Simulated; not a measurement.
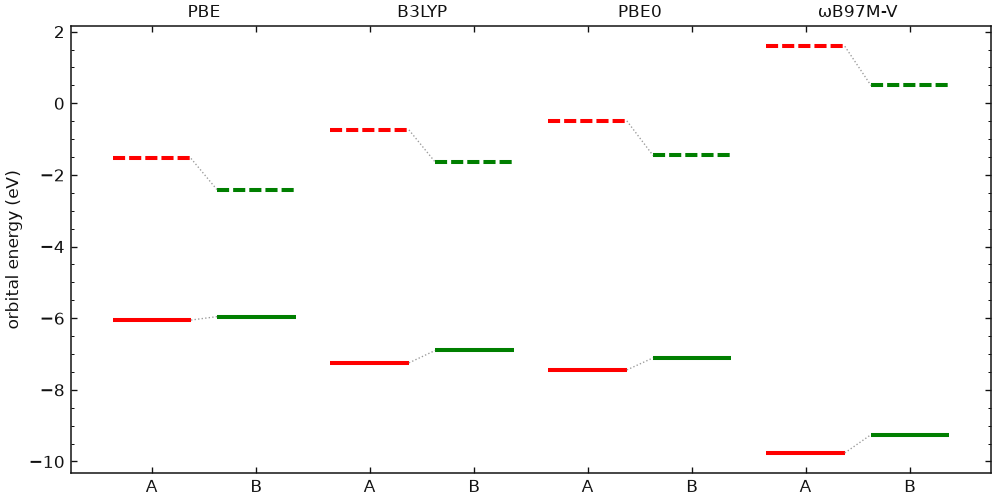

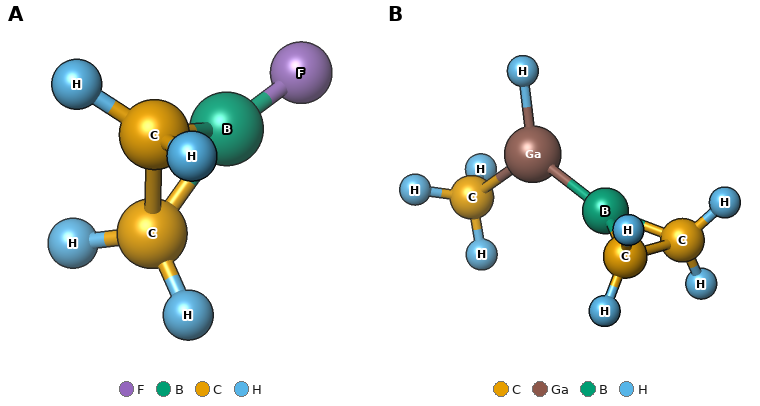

One change: A, C₂H₄BF (SMILES FB1CC1), becomes B, C₃H₈BGa (SMILES [CH3][GaH][B]1CC1). F on B is replaced by CH₄Ga (bound through Ga). HOMO (solid) and LUMO (dashed) computed in def2-TZVPP at PBE0-D4/def2-TZVP geometries, both minima by their frequencies, gas phase. Empty levels above zero depend strongly on the basis.

### What does the change do to HOMO and LUMO?

PBE: the HOMO rises by 0.10 eV, the LUMO falls by 0.88 eV, and the separation goes from 4.51 to 3.54 eV. B3LYP: the HOMO rises by 0.35 eV, the LUMO falls by 0.90 eV, and the separation goes from 6.50 to 5.26 eV. PBE0: the HOMO rises by 0.34 eV, the LUMO falls by 0.96 eV, and the separation goes from 6.95 to 5.65 eV. ωB97M-V: the HOMO rises by 0.51 eV, the LUMO falls by 1.09 eV, and the separation goes from 11.35 to 9.75 eV.

### Do the functionals agree on the effect?

They agree on the direction for both levels; the HOMO shift lies between 0.10 and 0.51 eV and the LUMO shift between −1.09 and −0.88 eV, while the separations themselves differ by up to 6.8 eV between functionals.

Note: one conformer of each flexible molecule.
